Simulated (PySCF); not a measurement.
# [O2]− (superoxide): UHF/STO-3G

Aim: the vertical doublet–quartet gap of [O2]− (superoxide) at UHF/STO-3G, from 2 runs. The job is set up through a Python script.

Program for the calculation: PySCF 2.14.0.

2 further runs of the same task are left out: 2 set aside as unsound or not needed. Runs told in other sessions of the task aren't counted.

## Step 1: The system as given

[O2]−: 2 atoms, total charge -1, spin state doublet. SMILES: `[O][O-]`. The shape is that of a GFN2-xTB optimisation.

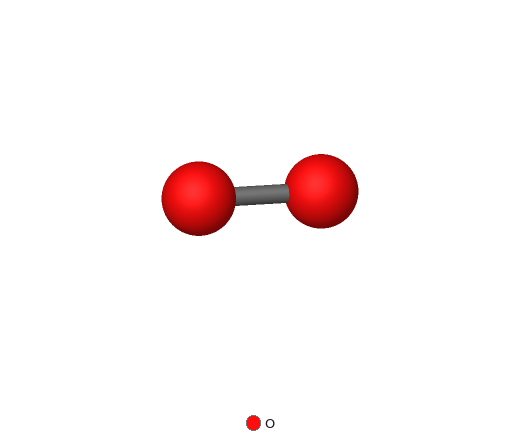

The structure, seen from a chosen angle (oxygen red).

## Step 2: A single-point energy at UHF/STO-3G

The input, input.xyz:

```xyz
2

O      0.000000     0.000000     0.000000
O      0.000000     0.000000     1.341480
```

The input, input.py:

```python
# superoxide
from pyscf import gto

molecule = gto.Mole()
molecule.atom = 'input.xyz'
molecule.charge = -1
molecule.basis = 'sto-3g'
molecule.max_memory = 1860
molecule.verbose = 3
molecule.spin = 1
molecule.build()

mf = molecule.UHF()
mf.conv_tol = 1e-10
mf.kernel()
if not mf.converged:
    mf = mf.newton().run(mf.mo_coeff, mf.mo_occ)

energy = mf.e_tot
print('Final energy', energy)
```

Run with:

```bash
$ OMP_NUM_THREADS=1 python input.py
```

Standard output:

```text
converged SCF energy = -147.382235568485  <S^2> = 0.75073876  2S+1 = 2.0007386
Final energy -147.38223556848533
```

Run time: 0.72 s. Hardware: 1 thread of Arm Neoverse V1, shared host; peak memory 0.12 GiB.

## Step 3: The quartet at the same level

The input, input.py:

```python
from pyscf import gto, scf

molecule = gto.Mole()
molecule.atom = '''
O      0.000000     0.000000     0.000000
O      0.000000     0.000000     1.341480
'''
molecule.basis = 'sto-3g'
molecule.charge = -1
molecule.max_memory = 1860
molecule.verbose = 4
molecule.spin = 3
molecule.build()

hf = scf.UHF(molecule)
hf.conv_tol = 1e-10
hf.kernel()
if not hf.converged:
    hf = hf.newton().run(hf.mo_coeff, hf.mo_occ)

etot = hf.e_tot
print('E(%s) = %.9f' % ('HF', etot))
```

Run with:

```bash
$ OMP_NUM_THREADS=1 python input.py
```

Standard output:

```text
PySCF version 2.14.0

[INPUT] num. atoms = 2
[INPUT] num. electrons = 17
[INPUT] charge = -1
[INPUT] spin (= nelec alpha-beta = 2S) = 3
[INPUT] symmetry False subgroup None
[INPUT] Mole.unit = angstrom
[INPUT] Symbol           X                Y                Z      unit          X                Y                Z       unit  Magmom
[INPUT]  1 O      0.000000000000   0.000000000000   0.000000000000 AA    0.000000000000   0.000000000000   0.000000000000 Bohr   0.0
[INPUT]  2 O      0.000000000000   0.000000000000   1.341480000000 AA    0.000000000000   0.000000000000   2.535029801582 Bohr   0.0

nuclear repulsion = 25.246251527328
number of shells = 6
number of NR pGTOs = 30
number of NR cGTOs = 10
basis = sto-3g
ecp = {}

******** <class 'pyscf.scf.uhf.UHF'> ********
method = UHF
initial guess = minao
damping factor = 0
level_shift factor = 0
DIIS = <class 'pyscf.scf.diis.CDIIS'>
diis_start_cycle = 1
diis_space = 8
diis_damp = 0
SCF conv_tol = 1e-10
SCF conv_tol_grad = None
SCF max_cycles = 50
direct_scf = True
direct_scf_tol = 1e-13
number electrons alpha = 10  beta = 7
Set gradient conv threshold to 1e-05
init E= -147.188720845605
cycle= 1 E= -147.099564477653  delta_E= 0.0892  |g|= 0.0585  |ddm|= 2.03
cycle= 2 E= -147.102259329976  delta_E= -0.00269  |g|= 0.0184  |ddm|= 0.08
cycle= 3 E= -147.102555368451  delta_E= -0.000296  |g|= 1.41e-05  |ddm|= 0.0365
cycle= 4 E= -147.102555368488  delta_E= -3.67e-11  |g|= 1.47e-07  |ddm|= 1.11e-05
Extra cycle  E= -147.102555368488  delta_E= -5.68e-14  |g|= 5.95e-09  |ddm|= 1.36e-08
converged SCF energy = -147.102555368488  <S^2> = 3.75  2S+1 = 4
E(HF) = -147.102555368
```

Run time: 0.58 s. Hardware: 1 thread of Arm Neoverse V1, shared host; peak memory 0.099 GiB.

## Step 4: What came out

At UHF/STO-3G:

| quantity | value |
| --- | --- |
| doublet: total energy | -147.38224 Eh |
| doublet: HOMO energy (highest over α and β) | 6.03 eV |
| doublet: LUMO energy (lowest over α and β) | 21.17 eV |
| doublet: ⟨S²⟩ | 0.751 |
| quartet: total energy | -147.10256 Eh |
| quartet: HOMO energy (highest over α and β) | 13.61 eV |
| quartet: LUMO energy (lowest over α and β) | 23.16 eV |
| quartet: ⟨S²⟩ | 3.750 |
| vertical energy of the quartet above the doublet | 7.610 eV |

What this shows: At this shape the quartet lies 7.61 eV (734 kJ/mol) above the doublet. For an anion a state so high probably lies above electron detachment. In a minimal basis such a difference can be off by several eV, whatever the method. The HOMO (doublet) lies at positive energy, 6.03 eV: the electron is unbound at this level or held by a compact basis; values depend on the basis. The HOMO (quartet) lies at positive energy, 13.61 eV: the electron is unbound at this level or held by a compact basis; values depend on the basis.
